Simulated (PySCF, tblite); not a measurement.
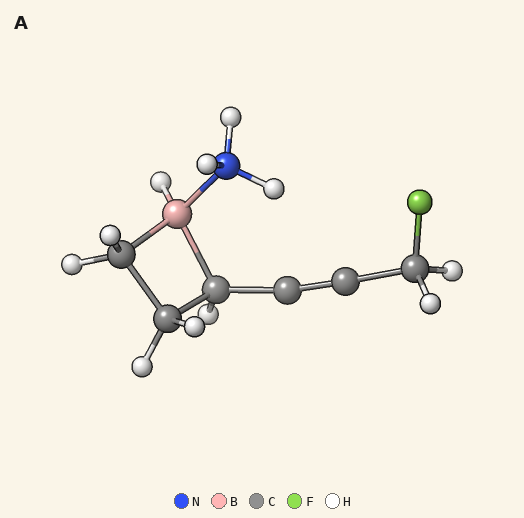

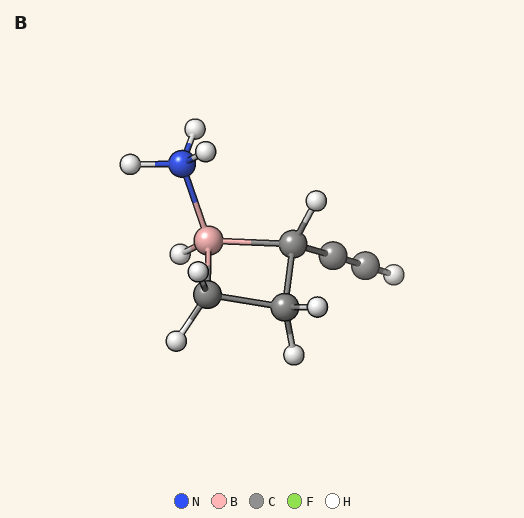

Two related species, optimised with GFN2-xTB; properties computed with PySCF 2.14.0. Both: charge 0, singlet.

Identify both.

A is C6H11BFN ([NH3+][B@@H-]1CC[C@@H]1C#CCF), B is C5H10BN (C#C[C@@H]1CC[B@H-]1[NH3+]).

Compare them. With PBE0/pcSseg-1: dipole moment (D), HOMO–LUMO gap (eV), HOMO energy (Kohn–Sham orbital) (eV), shielding of N (ppm), Hirshfeld charge of N (e), IAO charge of N (e). With GFN2-xTB: mean N–B length (Å), mean N–H length (Å).

```tsv
quantity	A	B
dipole moment (D)	2.63	6.16
HOMO–LUMO gap (eV)	7.30	6.37
HOMO energy (Kohn–Sham orbital) (eV)	−6.74	−6.26
shielding of N (ppm)	218.2	208.8
Hirshfeld charge of N (e)	−0.08	−0.08
IAO charge of N (e)	−0.43	−0.42
mean N–B length (Å)	1.633	1.645
mean N–H length (Å)	1.019	1.015
```

Each is one conformer, and GFN2-xTB frequency runs at these geometries show minima.

The geometry is semi-empirical. Around B such bond lengths and angles can be off by a tenth of an ångström or more and by several degrees, and values that hang on the shape move with them.

Wall time of the runs with 17 to 20 atoms in the input: PBE0/pcSseg-1 NMR shielding in PySCF (2 runs), 32 to 60 s each. They ran on one thread of Arm Neoverse V1. The times give a sense of scale. The hosts were shared with other jobs, which can slow a run.
